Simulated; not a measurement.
Run report: C$_{2}$H$_{3}$Ge (charge +1), single-point calculation

- system: C$_{2}$H$_{3}$Ge, charge +1
- method: CCSD(T)/def2-TZVP, RHF

The geometry was optimised with B3LYP/def2-SVP.

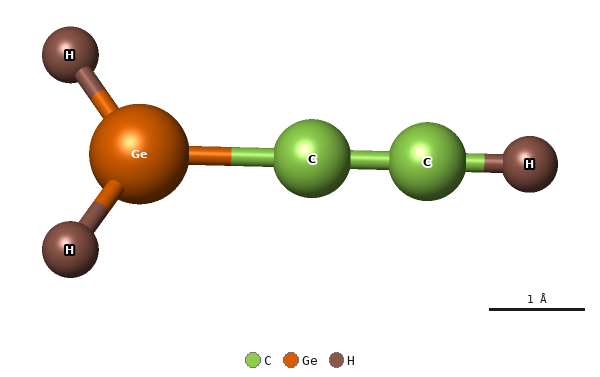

The structure (ball-and-stick view, seen at an oblique angle). Sticks mark near contacts. Bond lengths as drawn: C–C 1.22 Å, C–Ge 1.83 Å, C–H 1.08 Å and Ge–H 1.53 Å.

**The input**
```yaml
crystal:
  periodic: [false, false, false]
  atoms:
    - symbol: C
      position_ang: [0.528379, -0.209398, 0.104420]
    - symbol: C
      position_ang: [1.649346, -0.636313, 0.345304]
    - symbol: Ge
      position_ang: [-1.145929, 0.428534, -0.255493]
    - symbol: H
      position_ang: [-2.309449, -0.556628, -0.299968]
    - symbol: H
      position_ang: [2.641272, -1.014119, 0.558457]
    - symbol: H
      position_ang: [-1.321419, 1.923925, -0.499021]
basis:
  gaussian: {orbitals: def2-TZVP}
total_charge: 1
correlation: {method: ccsd_t, frozen_orbitals: {C: 1, Ge: 9, H: 0}}
scf: {omitted_lower_state_checks: [cluster_reference, increment]}
```

Run on 1 thread of Intel Xeon (Granite Rapids), 32 GiB of memory available, shared host.

Launched with:
```bash
dft run job.yaml --threads 1 --pin off --max-ram 3480MiB --events-out events.jsonl --progress --plain --runs-dir runs
```

**The program's output**
```
Functional definition: HF
  name "HF"
  exchange = exact_x
  correlation = 0
these checks for a lower state are left out or cut short: cluster_reference, increment
870 factors; integrals over basis functions are off by at most 1.1e-3 eV
mean field evaluation 1: about -58568.0119 eV, gradient 4.1e1 eV
mean field evaluation 2: about -58568.2252 eV, gradient 4.1e1 eV
mean field evaluation 4: about -58572.9276 eV, gradient 3.9e0 eV
mean field evaluation 8: about -58572.9774 eV, gradient 3.7e-1 eV
mean field -58572.97836879 eV, -2152.5172528622 hartree, gradient 2.3e-6 eV, S^2 0.000000; 0 other end points of the search recorded, 0 dependent functions left out
11 core orbitals not correlated: weight in the atoms' cores, before any rotation towards them, 1.000 or more for the frozen orbitals, at most 0.000 for the correlated occupied ones
reference -58572.97836879 eV, -2152.5172528622 hartree; 12, 12 occupied and 105, 105 virtual orbitals, 870 factors
second order -14.07228726 eV of doubles, -0.00000000 eV of singles
cycle   1  -13.85834420 eV  change    2.1e-1 eV  update   1.0e-1
cycle   2  -14.38475254 eV  change   -5.3e-1 eV  update   3.3e-2
cycle   3  -14.48059831 eV  change   -9.6e-2 eV  update   1.5e-2
cycle   4  -14.47726928 eV  change    3.3e-3 eV  update   4.1e-3
cycle   5  -14.47980842 eV  change   -2.5e-3 eV  update   1.7e-3
cycle   6  -14.48042033 eV  change   -6.1e-4 eV  update   4.7e-4
cycle   7  -14.48055184 eV  change   -1.3e-4 eV  update   1.6e-4
cycle   8  -14.48058888 eV  change   -3.7e-5 eV  update   8.5e-5
cycle   9  -14.48061018 eV  change   -2.1e-5 eV  update   3.7e-5
cycle  10  -14.48058250 eV  change    2.8e-5 eV  update   1.6e-5
perturbative correction -0.70743255 eV, -0.0259976668 hartree
Total energy: -58588.16638384 eV, -2153.0754021206 hartree
Checks for a lower state left out: cluster_reference, increment
```

**Key numbers**

| quantity | value |
| --- | --- |
| outcome | converged |
| total energy | −2153.075402 hartree |
| SCF energy | −2152.517253 hartree |
| MP2 energy | −2153.034400 hartree |
| CCSD energy | −2153.049404 hartree |
| correlation energy | −0.558149 hartree |
| (T) correction | −0.025998 hartree |
| basis functions | 128 |
| T1 diagnostic | 0.013 |
| SCF solution under orbital rotations | stable |
| wall time | 10 s |
| peak memory | 0.7 GiB |
